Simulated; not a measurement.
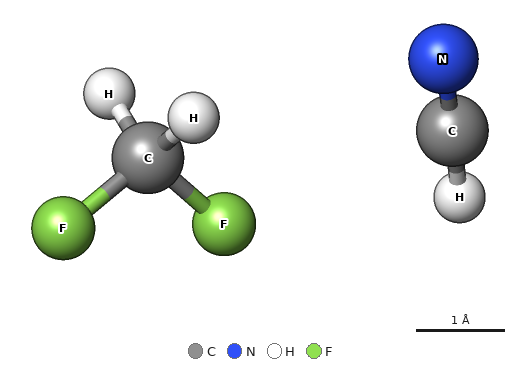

Starting structure of C$_{2}$H$_{3}$F$_{2}$N (coarse preliminary run). Style: ball-and-stick. Shown from a free direction.

Method: RKS PBE-D4/def2-SVP.

The input:
```yaml
crystal:
  periodic: [false, false, false]
  atoms:
    - {symbol: C, position_ang: [-0.189600, 0.226300, -2.194000]}
    - {symbol: N, position_ang: [0.652700, -0.538700, -2.242300]}
    - {symbol: H, position_ang: [-0.971100, 0.938200, -2.135800]}
    - {symbol: F, position_ang: [-0.424000, -0.603400, 2.408000]}
    - {symbol: C, position_ang: [0.175300, -0.137400, 1.297500]}
    - {symbol: F, position_ang: [-0.753000, 0.527900, 0.577600]}
    - {symbol: H, position_ang: [0.966200, 0.570100, 1.585400]}
    - {symbol: H, position_ang: [0.543500, -0.983000, 0.703700]}
basis:
  gaussian: {orbitals: def2-SVP}
hamiltonian: {xc: pbe, dispersion: d4}
relax: {f_tol: 0.03, max_steps: 250}
```

Launched with:
```bash
dft run in.yaml --threads 4 --pin off --events-out ev --progress --plain --max-ram 9574MiB
```

### What does the optimiser find from here?

After 10 geometry steps the energy has fallen by 0.113 eV. Largest force component: 2.7 eV/Å at the start, 0.016 eV/Å at the end. The largest move after the best rigid fit is that of F4, 0.49 Å. Largest moves by element: F 0.49 Å, H 0.42 Å, N 0.24 Å, C 0.17 Å. Among the contacts that change: C1–N2 1.139 → 1.167 Å, C1–H3 1.059 → 1.087 Å, C5–F6 1.350 → 1.371 Å, C5–H8 1.097 → 1.113 Å.

Final geometry:

```xyz
8

C    -0.2745    0.1007   -2.1240
N     0.5747   -0.6990   -2.0802
H    -1.0654    0.8457   -2.1508
F    -0.5844   -0.8543    2.0233
C     0.2214   -0.0620    1.2692
F    -0.5467    0.8780    0.6315
H     0.9415    0.4689    1.9351
H     0.7335   -0.6780    0.4959
```

The end point in the same view:

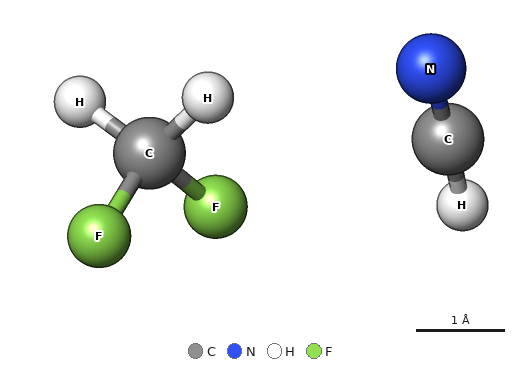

Limits of the set-up: the start holds two separate molecules, 2.8 Å apart at their closest, whose relative position is a soft coordinate.

Time and hardware: the run behind this (8 atoms in its input) took 4.2 s of wall time on 4 threads of Intel Xeon 6975P-C. The host was shared with other jobs. The program was a development build.
